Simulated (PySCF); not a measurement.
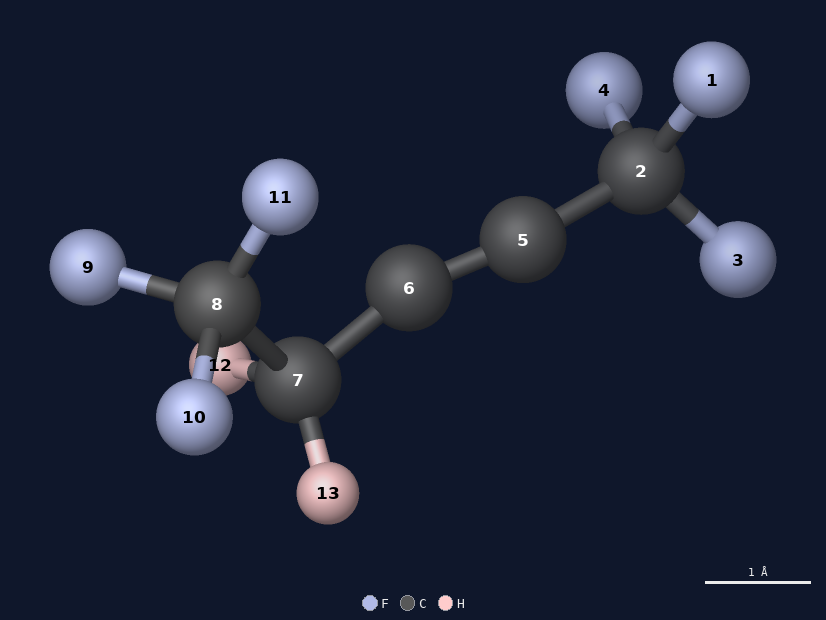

The view is orthographic, and the bar gives the scale. Geometry: a frame of a GFN2-xTB molecular-dynamics simulation, not a minimum.

Reconstruct the coordinates (Å) as seen: x to the right, y up, z towards the viewer, origin at the mean of the atomic positions.

```xyz
13
C5H2F6
F    2.95   1.85  -0.17
C    2.27   0.98  -1.02
F    3.20   0.13  -1.36
F    1.92   1.75  -2.12
C    1.14   0.32  -0.49
C    0.05  -0.14  -0.34
C   -1.02  -1.02  -0.04
C   -1.79  -0.30   1.28
F   -3.03   0.06   0.88
F   -2.01  -1.38   2.27
F   -1.19   0.73   1.86
H   -1.76  -0.88  -0.95
H   -0.73  -2.11   0.21
```

Timing: the PBE0/pcSseg-1 NMR shielding run behind this (13 atoms in its input) took 91 s of wall time on one thread (processor not recorded).
